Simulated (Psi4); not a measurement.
**BSiNH2ClF: single-point calculation**

- system: BSiNH2ClF
- method: HF/aug-cc-pVDZ, RHF (Psi4 1.11)

The geometry comes from this level: PBE0-D4/def2-TZVP.

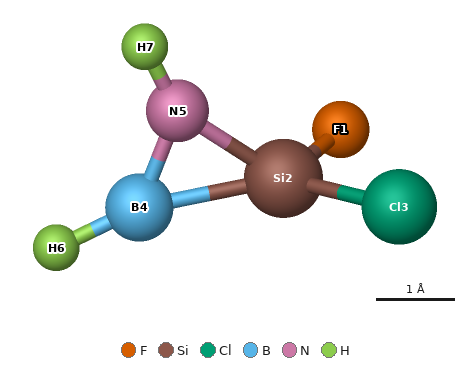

*The input geometry (ball-and-stick view, seen at a tilt; atoms are numbered from 1 in the order of the input).*

## Summary

| quantity | value |
| --- | --- |
| outcome | converged |
| total energy | −928.306876 hartree |
| basis functions | 141 |
| HOMO | −10.46 eV |
| LUMO | 0.90 eV |
| dipole moment | 2.27 D |
| hardware | 1 thread of Intel Xeon (Granite Rapids), 64 GiB of memory available, shared host |
| wall time | 2.7 s |
| peak memory | 0.33 GiB |

## Input file (calc.py)
```python
import psi4

psi4.set_memory(1600000000)
psi4.set_num_threads(1)
psi4.set_output_file('output.dat', False)

molecule = psi4.geometry("""
0 1
F     -0.412200    -2.179200    -0.210300
Si    -0.003600    -0.782500     0.428000
Cl     1.448800    -1.240300     1.779600
B     -0.771300     0.907300     0.039600
N      0.347500     0.475500    -0.686800
H     -1.454900     1.876800     0.033100
H      0.906900     0.874400    -1.428900
units angstrom
symmetry c1
""")

psi4.set_options({
    'basis': 'aug-cc-pVDZ',
    'reference': 'rhf',
    'scf_type': 'df',
    'level_shift': 0.5,
})

result = psi4.energy('hf')
print(f'hf energy: {result:.10f} Eh')
for k, v in sorted(psi4.core.scalar_variables().items()):
    print(f'{k:45s} {v:18.10f}')
```

Command:
```bash
python calc.py
```

## The program's output
```
Psi4 1.11 release

   => Loading Basis Set <=

    Name: AUG-CC-PVDZ
    Role: ORBITAL
    Keyword: BASIS

         ---------------------------------------------------------
                                   SCF
                              RHF Reference
                        1 Threads,   1525 MiB Core
         ---------------------------------------------------------

  ==> Geometry <==

    Molecular point group: c1
    Full point group: C1

    Geometry (in Angstrom), charge = 0, multiplicity = 1:

       Center              X                  Y                   Z               Mass
    ------------   -----------------  -----------------  -----------------  -----------------
         F           -0.765990358858    -1.378581208765    -0.757423571241    18.998403162730
         SI          -0.357390358858     0.018118791235    -0.119123571241    27.976926534650
         CL           1.095009641142    -0.439681208765     1.232476428759    34.968852682000
         B           -1.125090358858     1.707918791235    -0.507523571241    11.009305360000
         N           -0.006290358858     1.276118791235    -1.233923571241    14.003074004430
         H           -1.808690358858     2.677418791235    -0.514023571241     1.007825032230
         H            0.553109641142     1.675018791235    -1.976023571241     1.007825032230

  Running in c1 symmetry.

  Rotational constants: A =      0.16928  B =      0.08786  C =      0.06530 [cm^-1]
  Rotational constants: A =   5074.99035  B =   2633.92817  C =   1957.59829 [MHz]
  Nuclear repulsion =  267.535759860645612

  Charge       = 0
  Multiplicity = 1
  Electrons    = 54
  Nalpha       = 27
  Nbeta        = 27

  ==> Algorithm <==

  SCF Algorithm Type is DF.
  DIIS enabled.
  MOM disabled.
  Fractional occupation disabled.
  Guess Type is SAD.
  Energy threshold   = 1.00e-06
  Density threshold  = 1.00e-06
  Integral threshold = 1.00e-12

  ==> Primary Basis <==

  Basis Set: AUG-CC-PVDZ
    Blend: AUG-CC-PVDZ
    Number of shells: 59
    Number of basis functions: 141
    Number of Cartesian functions: 151
    Spherical Harmonics?: true
    Max angular momentum: 2

   => Loading Basis Set <=

    Name: (AUG-CC-PVDZ AUX)
    Role: JKFIT
    Keyword: DF_BASIS_SCF

  ==> Integral Setup <==

  DFHelper Memory: AOs need 0.091 GiB; user supplied 1.118 GiB.
  SCF_SUBTYPE=INCORE selected. In-core MEM_DF algorithm will be used.
  Using in-core AOs.

  ==> MemDFJK: Density-Fitted J/K Matrices <==

    J tasked:                   Yes
    K tasked:                   Yes
    wK tasked:                   No
    Memory [MiB]:              1144
    Algorithm:                 Core
    Schwarz Cutoff:           1E-12
    Mask sparsity (%):       0.2012
    Fitting Condition:        1E-10

   => Auxiliary Basis Set <=

  Basis Set: (AUG-CC-PVDZ AUX)
    Blend: AUG-CC-PVDZ-JKFIT
    Number of shells: 188
    Number of basis functions: 578
    Number of Cartesian functions: 673
    Spherical Harmonics?: true
    Max angular momentum: 3

  Minimum eigenvalue in the overlap matrix is 1.6022530736E-04.
  Reciprocal condition number of the overlap matrix is 1.7561015337E-05.
    Using symmetric orthogonalization.

  ==> Pre-Iterations <==

  SCF Guess: Superposition of Atomic Densities via on-the-fly atomic UHF (no occupation information).

   -------------------------
    Irrep   Nso     Nmo
   -------------------------
     A        141     141
   -------------------------
    Total     141     141
   -------------------------

  ==> Iterations <==

                           Total Energy        Delta E     RMS |[F,P]|

   @DF-RHF iter SAD:  -927.62274446296931   -9.27623e+02   0.00000e+00
   @DF-RHF iter   1:  -928.17766095493528   -5.54916e-01   3.83586e-03 DIIS/ADIIS
   @DF-RHF iter   2:  -928.26289208435003   -8.52311e-02   2.31105e-03 DIIS/ADIIS
   @DF-RHF iter   3:  -928.30579413286739   -4.29020e-02   2.70106e-04 DIIS/ADIIS
   @DF-RHF iter   4:  -928.30677710809482   -9.82975e-04   7.65621e-05 DIIS
   @DF-RHF iter   5:  -928.30686784767340   -9.07396e-05   1.97009e-05 DIIS
   @DF-RHF iter   6:  -928.30687469100508   -6.84333e-06   7.79312e-06 DIIS
   @DF-RHF iter   7:  -928.30687585490557   -1.16390e-06   1.69470e-06 DIIS
   @DF-RHF iter   8:  -928.30687593314974   -7.82442e-08   5.29259e-07 DIIS
  Energy and wave function converged.

  ==> Post-Iterations <==

    Orbital Energies [Eh]
    ---------------------

    Doubly Occupied:

       1A   -104.839157     2A    -68.886168     3A    -26.312876
       4A    -15.587413     5A    -10.567740     6A     -8.034985
       7A     -8.032371     8A     -8.032302     9A     -7.640632
      10A     -6.222540    11A     -4.330918    12A     -4.329847
      13A     -4.327999    14A     -1.608766    15A     -1.196743
      16A     -1.110518    17A     -0.805471    18A     -0.748517
      19A     -0.682585    20A     -0.680736    21A     -0.641746
      22A     -0.588520    23A     -0.523508    24A     -0.495622
      25A     -0.490607    26A     -0.459710    27A     -0.384385

    Virtual:

      28A      0.032945    29A      0.043932    30A      0.048685
      31A      0.050530    32A      0.069660    33A      0.076357
      34A      0.077632    35A      0.094478    36A      0.110660
      37A      0.118497    38A      0.131252    39A      0.145063
      40A      0.155355    41A      0.159575    42A      0.167478
      43A      0.184945    44A      0.195619    45A      0.220232
      46A      0.225548    47A      0.236746    48A      0.244598
      49A      0.257268    50A      0.281399    51A      0.288958
      52A      0.308793    53A      0.323055    54A      0.327499
      55A      0.339275    56A      0.342744    57A      0.351465
      58A      0.370556    59A      0.386600    60A      0.393118
      61A      0.399273    62A      0.411213    63A      0.415120
      64A      0.450136    65A      0.469605    66A      0.481381
      67A      0.491432    68A      0.528845    69A      0.537374
      70A      0.547800    71A      0.566585    72A      0.573393
      73A      0.577211    74A      0.612257    75A      0.625702
      76A      0.642815    77A      0.653370    78A      0.660741
      79A      0.683347    80A      0.697084    81A      0.704513
      82A      0.735610    83A      0.770166    84A      0.788516
      85A      0.805366    86A      0.844606    87A      0.879300
      88A      0.951151    89A      0.967295    90A      0.989339
      91A      1.009629    92A      1.023548    93A      1.073644
      94A      1.114577    95A      1.133562    96A      1.153425
      97A      1.177292    98A      1.201993    99A      1.252320
     100A      1.259147   101A      1.321327   102A      1.339341
     103A      1.399192   104A      1.429590   105A      1.448978
     106A      1.462521   107A      1.488637   108A      1.496680
     109A      1.516236   110A      1.536919   111A      1.579425
     112A      1.598748   113A      1.618241   114A      1.648142
     115A      1.674368   116A      1.737681   117A      1.804704
     118A      1.831649   119A      1.878619   120A      1.954392
     121A      2.086020   122A      2.102615   123A      2.178526
     124A      2.214257   125A      2.260167   126A      2.326972
     127A      2.392508   128A      2.545739   129A      2.606330
     130A      2.670750   131A      2.711814   132A      2.820606
     133A      2.948534   134A      3.109515   135A      3.252020
     136A      3.550829   137A      4.925887   138A      4.945367
     139A      5.003262   140A      5.053623   141A      5.092507

    Final Occupation by Irrep:
              A
    DOCC [    27 ]
    NA   [    27 ]
    NB   [    27 ]

  @DF-RHF Final Energy:  -928.30687593314974

   => Energetics <=

    Nuclear Repulsion Energy =            267.5357598606456122
    One-Electron Energy =               -1816.5604634743219776
    Two-Electron Energy =                 620.7178276805266250
    Total Energy =                       -928.3068759331497404

Computation Completed

Properties will be evaluated at   0.000000,   0.000000,   0.000000 [a0]

Properties computed using the SCF density matrix

 Multipole Moments:

 ------------------------------------------------------------------------------------
     Multipole            Electronic (a.u.)      Nuclear  (a.u.)        Total (a.u.)
 ------------------------------------------------------------------------------------

 L = 1.  Multiply by 2.5417464519 to convert [e a0] to [Debye]
 Dipole X            :          0.4469693           -0.3917013            0.0552681
 Dipole Y            :         -3.3821539            4.1511892            0.7690353
 Dipole Z            :          1.8138326           -2.2630847           -0.4492521
 Magnitude           :                                                    0.8923549

 ------------------------------------------------------------------------------------

	total time  =          2 seconds =       0.03 minutes
```

## Standard output
```
hf energy: -928.3068759331 Eh
CURRENT ENERGY                                   -928.3068759331
CURRENT REFERENCE ENERGY                         -928.3068759331
DD SOLVATION ENERGY                                 0.0000000000
HF KINETIC ENERGY                                 928.1792549775
HF POTENTIAL ENERGY                             -1856.4861309107
HF TOTAL ENERGY                                  -928.3068759331
HF VIRIAL RATIO                                     2.0001374960
NUCLEAR REPULSION ENERGY                          267.5357598606
ONE-ELECTRON ENERGY                             -1816.5604634743
PCM POLARIZATION ENERGY                             0.0000000000
PE ENERGY                                           0.0000000000
SCF ITERATION ENERGY                             -928.3068759331
SCF ITERATIONS                                      8.0000000000
SCF TOTAL ENERGY                                 -928.3068759331
TWO-ELECTRON ENERGY                               620.7178276805
```

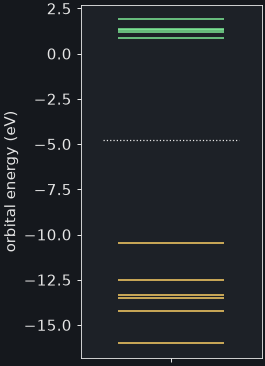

*Orbital energies near the frontier; the dotted line parts filled from empty levels, and levels within 0.02 eV of each other stand side by side.*

Highest filled −10.46 eV, lowest empty 0.90 eV, 11.36 eV apart.
